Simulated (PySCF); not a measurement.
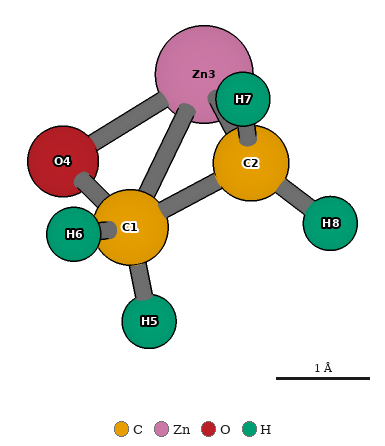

Fig. 1: The structure as given in the input (ball-and-stick view, seen at a tilt; atoms are numbered from 1 in the order of the input). Sticks mark near contacts.

**Energy and gradient calculation, with input and output: C$_{2}$H$_{4}$OZn**

- system: C$_{2}$H$_{4}$OZn
- method: HF/6-31G**, RHF (PySCF 2.14.0)

The geometry comes from this level: GFN2-xTB. Figures and captions count atoms from 1; the log counts them from 0 in places.

## Input (calc.py)
```python
from pyscf import gto, scf

mol = gto.M(
    atom='''
C      0.223139     1.265606    -0.240997
C     -0.417800    -1.269953     0.962608
Zn    -0.258968    -2.228800    -2.776593
O      1.111669     0.990179    -2.678517
H     -1.442126     2.513657    -0.199782
H      1.735279     2.159428     0.866232
H      1.163410    -2.134540     1.949593
H     -2.114585    -1.295596     2.117457
''',
    verbose=4,
    unit='bohr',
    max_memory=1860,
    basis='6-31g**',
)

myscf = scf.RHF(mol)
myscf.conv_tol = 1e-10
myscf.kernel()
if not myscf.converged:
    myscf = myscf.newton().run(myscf.mo_coeff, myscf.mo_occ)

etot = myscf.e_tot
print('Final energy', etot)
grad = myscf.nuc_grad_method().kernel()
myscf.analyze()
```

Run on 1 thread of Intel Xeon @ 2.50GHz (Skylake/Cascade Lake), 189 GiB of memory available, shared host.

Launched with:
```bash
OMP_NUM_THREADS=1 python calc.py
```

## Log
```
PySCF version 2.14.0

[INPUT] num. atoms = 8
[INPUT] num. electrons = 54
[INPUT] charge = 0
[INPUT] spin (= nelec alpha-beta = 2S) = 0
[INPUT] symmetry False subgroup None
[INPUT] Mole.unit = bohr
[INPUT] Symbol           X                Y                Z      unit          X                Y                Z       unit  Magmom
[INPUT]  1 C      0.118080073667   0.669729853204  -0.127530120300 AA    0.223139000000   1.265606000000  -0.240997000000 Bohr   0.0
[INPUT]  2 C     -0.221090238722  -0.672030186539   0.509390216649 AA   -0.417800000000  -1.269953000000   0.962608000000 Bohr   0.0
[INPUT]  3 Zn    -0.137039963958  -1.179430167698  -1.469309739600 AA   -0.258968000000  -2.228800000000  -2.776593000000 Bohr   0.0
[INPUT]  4 O      0.588269900886   0.523980161532  -1.417410155462 AA    1.111669000000   0.990179000000  -2.678517000000 Bohr   0.0
[INPUT]  5 H     -0.763140214475   1.330170000470  -0.105720081552 AA   -1.442126000000   2.513657000000  -0.199782000000 Bohr   0.0
[INPUT]  6 H      0.918270101388   1.142720086223   0.458390233770 AA    1.735279000000   2.159428000000   0.866232000000 Bohr   0.0
[INPUT]  7 H      0.615650058956  -1.129549923797   1.031680186169 AA    1.163410000000  -2.134540000000   1.949593000000 Bohr   0.0
[INPUT]  8 H     -1.118990192553  -0.685599877759   1.120509989503 AA   -2.114585000000  -1.295596000000   2.117457000000 Bohr   0.0

nuclear repulsion = 245.900970341853
number of shells = 42
number of NR pGTOs = 206
number of NR cGTOs = 96
basis = 6-31g**
ecp = {}

******** <class 'pyscf.scf.hf.RHF'> ********
method = RHF
initial guess = minao
damping factor = 0
level_shift factor = 0
DIIS = <class 'pyscf.scf.diis.CDIIS'>
diis_start_cycle = 1
diis_space = 8
diis_damp = 0
SCF conv_tol = 1e-10
SCF conv_tol_grad = None
SCF max_cycles = 50
direct_scf = True
direct_scf_tol = 1e-13
Set gradient conv threshold to 1e-05
Initial guess from minao.
init E= -1930.58773479453
  HOMO = -0.276212846461124  LUMO = -0.072669520481714  gap/eV = 5.53870
cycle= 1 E= -1930.20839506058  delta_E= 0.379  |g|= 0.715  |ddm|= 2.47
  HOMO = -0.230385447554443  LUMO = -0.0117732592466879  gap/eV = 5.94874
cycle= 2 E= -1930.26857940366  delta_E= -0.0602  |g|= 0.575  |ddm|= 1.01
  HOMO = -0.323785591457705  LUMO = -0.00595984020106677  gap/eV = 8.64848
cycle= 3 E= -1930.33402174113  delta_E= -0.0654  |g|= 0.0584  |ddm|= 0.492
  HOMO = -0.325603040090182  LUMO = -0.00300126780118593  gap/eV = 8.77844
cycle= 4 E= -1930.33606690913  delta_E= -0.00205  |g|= 0.0167  |ddm|= 0.11
  HOMO = -0.325580492983161  LUMO = -0.00299499866147634  gap/eV = 8.77800
cycle= 5 E= -1930.33627824169  delta_E= -0.000211  |g|= 0.00802  |ddm|= 0.0353
  HOMO = -0.325768731859849  LUMO = -0.0034744953062904  gap/eV = 8.77007
cycle= 6 E= -1930.33632523841  delta_E= -4.7e-05  |g|= 0.00316  |ddm|= 0.0172
  HOMO = -0.325854578545173  LUMO = -0.00365488323263108  gap/eV = 8.76750
cycle= 7 E= -1930.33633563543  delta_E= -1.04e-05  |g|= 0.00154  |ddm|= 0.00877
  HOMO = -0.325868782432131  LUMO = -0.00372056178562818  gap/eV = 8.76610
cycle= 8 E= -1930.33633755215  delta_E= -1.92e-06  |g|= 0.00057  |ddm|= 0.00352
  HOMO = -0.325900344462721  LUMO = -0.003761989260608  gap/eV = 8.76583
cycle= 9 E= -1930.33633798381  delta_E= -4.32e-07  |g|= 0.000186  |ddm|= 0.00191
  HOMO = -0.325908728310822  LUMO = -0.00377683471038459  gap/eV = 8.76566
cycle= 10 E= -1930.33633803582  delta_E= -5.2e-08  |g|= 5.82e-05  |ddm|= 0.000732
  HOMO = -0.32590681682993  LUMO = -0.00377711115889046  gap/eV = 8.76560
cycle= 11 E= -1930.33633804073  delta_E= -4.92e-09  |g|= 2.12e-05  |ddm|= 0.000232
  HOMO = -0.32591070615869  LUMO = -0.0037765940755774  gap/eV = 8.76572
cycle= 12 E= -1930.33633804112  delta_E= -3.88e-10  |g|= 9.44e-06  |ddm|= 5.61e-05
  HOMO = -0.32590915651908  LUMO = -0.00377612505087299  gap/eV = 8.76569
cycle= 13 E= -1930.33633804118  delta_E= -6.46e-11  |g|= 3.27e-06  |ddm|= 2.06e-05
  HOMO = -0.325909182495315  LUMO = -0.00377598516515265  gap/eV = 8.76569
```

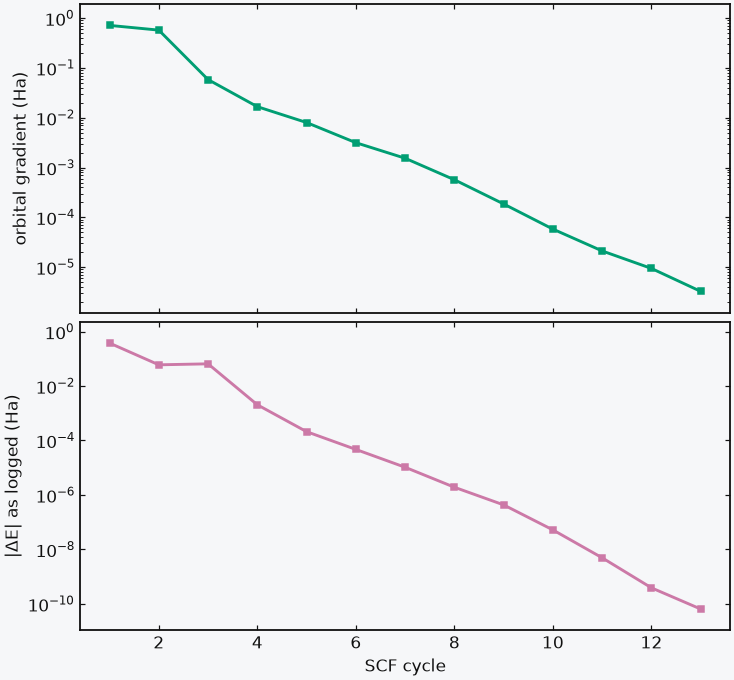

Fig. 2: Convergence of the self-consistent field: orbital gradient and size of the energy change against the SCF cycle. The residual falls at every step.

```
Extra cycle  E= -1930.33633804119  delta_E= -7.28e-12  |g|= 1.97e-06  |ddm|= 5.67e-06
converged SCF energy = -1930.33633804119
Final energy -1930.3363380411918

******** <class 'pyscf.grad.rhf.Gradients'> for <class 'pyscf.scf.hf.RHF'> ********
unit = Eh/Bohr
--------------- RHF gradients ---------------
         x                y                z
0 C    -0.0085025491    -0.0247478176    -0.0135118348
1 C     0.0085024369     0.0142133422    -0.0021654445
2 Zn    -0.0010304336    -0.0002781876    -0.0055357611
3 O    -0.0004100375     0.0064241235     0.0224971187
4 H    -0.0044248439     0.0043806436    -0.0028116102
5 H     0.0062171351    -0.0012541120    -0.0019392691
6 H     0.0035855478    -0.0013752939     0.0004345012
7 H    -0.0039372557     0.0026373018     0.0030322998
----------------------------------------------
**** SCF Summaries ****
Total Energy =                       -1930.336338041191766
Nuclear Repulsion Energy =             245.900970341852570
One-electron Energy =                -3182.419028761923528
Two-electron Energy =                 1006.181720378878936
Two-electron Coulomb Energy =         1095.996937496438932
DFT Exchange-Correlation Energy =      -89.815217117559996
HOMO-LUMO gap [eV] =                     8.765690782407871
**** MO energy ****
MO #1   energy= -353.315018406855  occ= 2
MO #2   energy= -44.3934317189209  occ= 2
MO #3   energy= -38.9619271797737  occ= 2
MO #4   energy= -38.9603021851602  occ= 2
MO #5   energy= -38.9585422008732  occ= 2
MO #6   energy= -20.4747584611297  occ= 2
MO #7   energy= -11.24165944601    occ= 2
MO #8   energy= -11.2119798445156  occ= 2
MO #9   energy= -5.6589801455112   occ= 2
MO #10  energy= -3.86658487427713  occ= 2
MO #11  energy= -3.86568955632525  occ= 2
MO #12  energy= -3.86068665094324  occ= 2
MO #13  energy= -1.27184207184551  occ= 2
MO #14  energy= -0.964900473579856 occ= 2
MO #15  energy= -0.798886137124278 occ= 2
MO #16  energy= -0.793529946168398 occ= 2
MO #17  energy= -0.790273146824767 occ= 2
MO #18  energy= -0.787279366428864 occ= 2
MO #19  energy= -0.784667958322427 occ= 2
MO #20  energy= -0.762719290988908 occ= 2
MO #21  energy= -0.614233525200123 occ= 2
MO #22  energy= -0.586614176933353 occ= 2
MO #23  energy= -0.518039446981769 occ= 2
MO #24  energy= -0.504867619378356 occ= 2
MO #25  energy= -0.38703604669238  occ= 2
MO #26  energy= -0.367438564930483 occ= 2
MO #27  energy= -0.325909182495315 occ= 2
MO #28  energy= -0.00377598516515265 occ= 0
MO #29  energy= 0.0779992167667118 occ= 0
MO #30  energy= 0.118866924272328  occ= 0
MO #31  energy= 0.167979920741533  occ= 0
MO #32  energy= 0.232588530100619  occ= 0
MO #33  energy= 0.273012795855557  occ= 0
MO #34  energy= 0.331826580527899  occ= 0
MO #35  energy= 0.347129124585742  occ= 0
MO #36  energy= 0.372963523479633  occ= 0
MO #37  energy= 0.403428337404169  occ= 0
MO #38  energy= 0.408307491357279  occ= 0
MO #39  energy= 0.446183168562095  occ= 0
MO #40  energy= 0.485282736914584  occ= 0
MO #41  energy= 0.57184941340361   occ= 0
MO #42  energy= 0.771283950529349  occ= 0
MO #43  energy= 0.819601693898021  occ= 0
MO #44  energy= 0.863798245916295  occ= 0
MO #45  energy= 0.892329159523832  occ= 0
MO #46  energy= 0.942667289721807  occ= 0
MO #47  energy= 1.0228360558279    occ= 0
MO #48  energy= 1.1149403199033    occ= 0
MO #49  energy= 1.1567411937668    occ= 0
MO #50  energy= 1.18600403376309   occ= 0
MO #51  energy= 1.2076940552642    occ= 0
MO #52  energy= 1.28077023429241   occ= 0
MO #53  energy= 1.3483651764834    occ= 0
MO #54  energy= 1.38654500467419   occ= 0
MO #55  energy= 1.51645313854428   occ= 0
MO #56  energy= 1.53974173789371   occ= 0
MO #57  energy= 1.62505714954004   occ= 0
MO #58  energy= 1.65412341841881   occ= 0
MO #59  energy= 1.92293100136002   occ= 0
MO #60  energy= 1.97852319511702   occ= 0
MO #61  energy= 1.98345088670981   occ= 0
MO #62  energy= 2.01573143860303   occ= 0
MO #63  energy= 2.07363785815018   occ= 0
MO #64  energy= 2.19995102357548   occ= 0
MO #65  energy= 2.281071436358     occ= 0
MO #66  energy= 2.32263886458076   occ= 0
MO #67  energy= 2.33967833330305   occ= 0
MO #68  energy= 2.41366753327305   occ= 0
MO #69  energy= 2.42571452904157   occ= 0
MO #70  energy= 2.47964726495291   occ= 0
MO #71  energy= 2.49923084652699   occ= 0
MO #72  energy= 2.52305676597819   occ= 0
MO #73  energy= 2.53868071883168   occ= 0
MO #74  energy= 2.553115116793     occ= 0
MO #75  energy= 2.62248817689351   occ= 0
MO #76  energy= 2.63752336265406   occ= 0
MO #77  energy= 2.64099249322594   occ= 0
MO #78  energy= 2.66438256458844   occ= 0
MO #79  energy= 2.70035644271419   occ= 0
MO #80  energy= 2.74198133811768   occ= 0
MO #81  energy= 2.78842599334885   occ= 0
MO #82  energy= 2.83751940143384   occ= 0
MO #83  energy= 2.8815748992307    occ= 0
MO #84  energy= 2.92060172438235   occ= 0
MO #85  energy= 2.99595109717098   occ= 0
MO #86  energy= 3.0291102102533    occ= 0
MO #87  energy= 3.09764601968693   occ= 0
MO #88  energy= 3.11413696837102   occ= 0
MO #89  energy= 3.23812233293898   occ= 0
MO #90  energy= 3.30037632489195   occ= 0
MO #91  energy= 3.31413239239986   occ= 0
MO #92  energy= 3.48526177208585   occ= 0
MO #93  energy= 3.62843314607753   occ= 0
MO #94  energy= 3.71628921014255   occ= 0
MO #95  energy= 3.81643926293542   occ= 0
MO #96  energy= 3.89992829586328   occ= 0
 ** Mulliken pop on meta-lowdin orthogonal AOs  **
 ** Mulliken pop  **
pop of  0 C 1s            1.99998
pop of  0 C 2s            0.97232
pop of  0 C 3s            0.00375
pop of  0 C 2px           1.06192
pop of  0 C 2py           1.01011
pop of  0 C 2pz           0.84862
pop of  0 C 3px           0.00565
pop of  0 C 3py           0.00471
pop of  0 C 3pz           0.00871
pop of  0 C 3dxy          0.00249
pop of  0 C 3dyz          0.00330
pop of  0 C 3dz^2         0.00429
pop of  0 C 3dxz          0.00365
pop of  0 C 3dx2-y2       0.00186
pop of  1 C 1s            1.99998
pop of  1 C 2s            1.11552
pop of  1 C 3s            0.00523
pop of  1 C 2px           1.11545
pop of  1 C 2py           1.05901
pop of  1 C 2pz           1.19440
pop of  1 C 3px           0.00460
pop of  1 C 3py           0.00966
pop of  1 C 3pz           0.00852
pop of  1 C 3dxy          0.00113
pop of  1 C 3dyz          0.00151
pop of  1 C 3dz^2         0.00062
pop of  1 C 3dxz          0.00214
pop of  1 C 3dx2-y2       0.00195
pop of  2 Zn 1s           2.00000
pop of  2 Zn 2s           1.99999
pop of  2 Zn 3s           1.99993
pop of  2 Zn 4s           0.83884
pop of  2 Zn 5s           0.00505
pop of  2 Zn 2px          2.00000
pop of  2 Zn 2py          2.00000
pop of  2 Zn 2pz          2.00000
pop of  2 Zn 3px          1.99997
pop of  2 Zn 3py          1.99997
pop of  2 Zn 3pz          1.99996
pop of  2 Zn 4px          0.04303
pop of  2 Zn 4py          0.04760
pop of  2 Zn 4pz          0.04718
pop of  2 Zn 5px          0.00178
pop of  2 Zn 5py          0.00581
pop of  2 Zn 5pz          0.00426
pop of  2 Zn 3dxy         1.99267
pop of  2 Zn 3dyz         1.99603
pop of  2 Zn 3dz^2        1.98557
pop of  2 Zn 3dxz         1.99655
pop of  2 Zn 3dx2-y2      1.99359
pop of  2 Zn 4dxy         0.00027
pop of  2 Zn 4dyz         0.00019
pop of  2 Zn 4dz^2        0.00010
pop of  2 Zn 4dxz         0.00015
pop of  2 Zn 4dx2-y2      0.00026
pop of  2 Zn 4f-3         0.00018
pop of  2 Zn 4f-2         0.00007
pop of  2 Zn 4f-1         0.00017
pop of  2 Zn 4f+0         0.00016
pop of  2 Zn 4f+1         0.00007
pop of  2 Zn 4f+2         0.00009
pop of  2 Zn 4f+3         0.00014
pop of  3 O 1s            1.99999
pop of  3 O 2s            1.76190
pop of  3 O 3s            0.00924
pop of  3 O 2px           1.84767
pop of  3 O 2py           1.81983
pop of  3 O 2pz           1.44583
pop of  3 O 3px           0.01099
pop of  3 O 3py           0.01317
pop of  3 O 3pz           0.00326
pop of  3 O 3dxy          0.00188
pop of  3 O 3dyz          0.00118
pop of  3 O 3dz^2         0.00353
pop of  3 O 3dxz          0.00237
pop of  3 O 3dx2-y2       0.00164
pop of  4 H 1s            0.93335
pop of  4 H 2s            0.00638
pop of  4 H 2px           0.00073
pop of  4 H 2py           0.00069
pop of  4 H 2pz           0.00017
pop of  5 H 1s            0.91118
pop of  5 H 2s            0.00677
pop of  5 H 2px           0.00084
pop of  5 H 2py           0.00035
pop of  5 H 2pz           0.00035
pop of  6 H 1s            0.89752
pop of  6 H 2s            0.00627
pop of  6 H 2px           0.00064
pop of  6 H 2py           0.00026
pop of  6 H 2pz           0.00042
pop of  7 H 1s            0.89313
pop of  7 H 2s            0.00645
pop of  7 H 2px           0.00082
pop of  7 H 2py           0.00005
pop of  7 H 2pz           0.00045
 ** Mulliken atomic charges  **
charge of    0C =      0.06864
charge of    1C =     -0.51972
charge of    2Zn =      1.04037
charge of    3O =     -0.92249
charge of    4H =      0.05869
charge of    5H =      0.08051
charge of    6H =      0.09489
charge of    7H =      0.09911
Dipole moment(X, Y, Z, Debye): -1.45434, -3.81698, -1.34313
```

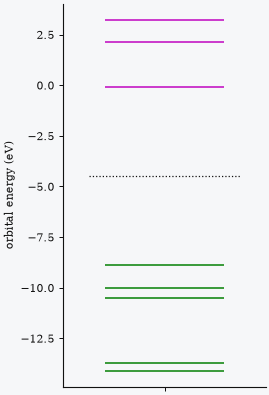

Fig. 3: Orbital energies near the frontier; the dotted line parts filled from empty levels, and levels within 0.02 eV of each other stand side by side. Highest filled −8.87 eV, lowest empty −0.10 eV, 8.77 eV apart.

## Summary

```csv
quantity,value
outcome,converged
total energy,−1930.336338 hartree
basis functions,96
largest force,1.514 eV/Å
HOMO,−8.87 eV
LUMO,−0.10 eV
dipole moment,4.30 D
wall time,42 s
peak memory,0.2 GiB
```
